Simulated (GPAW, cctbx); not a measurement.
# Structure factors of CuCl by PBE, LDA and SCAN

CuCl in the hexagonal space group P6₃mc; a = 3.853 Å and c = 6.287 Å. The same cell was run with PBE, LDA and SCAN in GPAW, and the bars show how far three structure factors of the conventional cell lie from those by PBE. The cell and the atoms were relaxed with PBE first. Core electrons are frozen as in free atoms, for SCAN as in those by PBE.

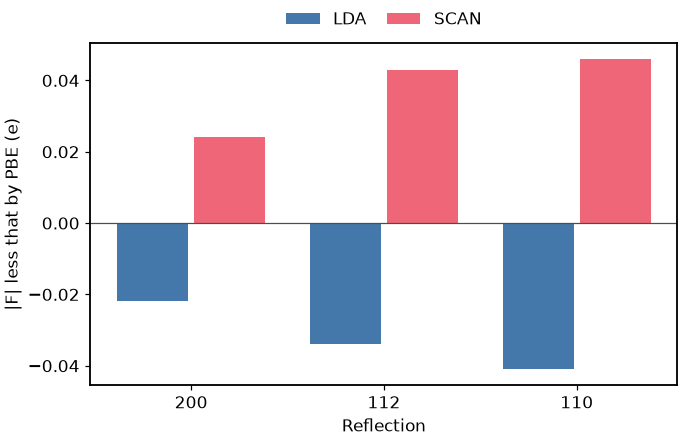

```
functional  F(200) (e)  F(112) (e)  F(110) (e)
       PBE      29.206      43.124      63.104
       LDA      29.184      43.090      63.063
      SCAN      29.230      43.167      63.150
```

The largest difference is 0.046 e, by SCAN on 110. For comparison, bonding itself changes |F| of 110 by −0.127 e with PBE, so the functional matters on that scale. CuCl normally takes another structure (F4̄3m).

Values given without a source come from calculations.

Run times and hardware (CuCl), on shared hosts:

| program | run | level | atoms | k-mesh | cutoff | hardware | runs | wall time |
| --- | --- | --- | --- | --- | --- | --- | --- | --- |
| GPAW | SCF and density | PBE | 4 | 6×6×3 | 450 eV | 4 MPI ranks of Arm Neoverse N1 | 1 | 11 s |
| cctbx | structure factors | – | – | – | – | 1 thread of Arm Neoverse N1 | 3 | 0.39 to 0.49 s each |
| GPAW | SCF and density | LDA | 4 | 6×6×3 | 450 eV | 4 MPI ranks of Arm Neoverse N1 | 1 | 12 s |
| GPAW | SCF and density | SCAN | 4 | 6×6×3 | 450 eV | 4 MPI ranks of Arm Neoverse N1 | 1 | 26 s |

Each time is that of one step. Some steps read the files of earlier runs, which need not all be listed here.
